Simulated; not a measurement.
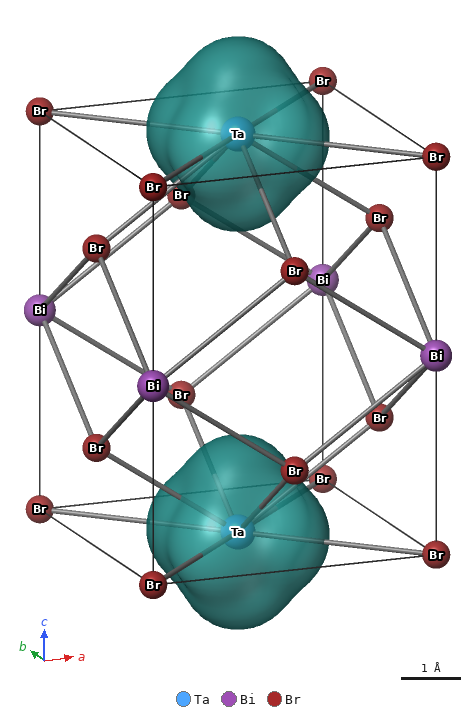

The picture shows: TaBiBr5. Isosurfaces of the magnetisation density (up minus down) at +0.05 (teal) and −0.05 e/Å³ (pink), seen slightly off an axis. Sticks mark near contacts.

Space group P4/mmm; started from the ZnPd5Se_123 prototype, which need not be the ambient phase; spin-polarised.

Method: DFT PBE, scalar-relativistic, plane waves, PAW.

The density is the valence pseudo-density of a PAW calculation; it isn't the true density close to the nuclei.

Where is the spin, and how is it ordered?

Answer. The largest spin moments sit on Ta: +2.1 μB in one cell of 7 atoms, with smaller moments on other sites: Bi (up to +0.13 μB) and Br (up to +0.08 μB): parallel main moments, as the calculation's own cell holds one site of this kind. The cell of the calculation (7 atoms) carries 3.0 μB of net spin moment. Only one sign reaches the isovalue.

Timing: the PBE cell relaxation behind this (7 atoms in its input) took 6 min (wall time) on one thread of Intel Xeon 6975P-C (Granite Rapids), with a peak memory of 0.98 GiB. The host was shared, so the time is rough. The program was a development build.
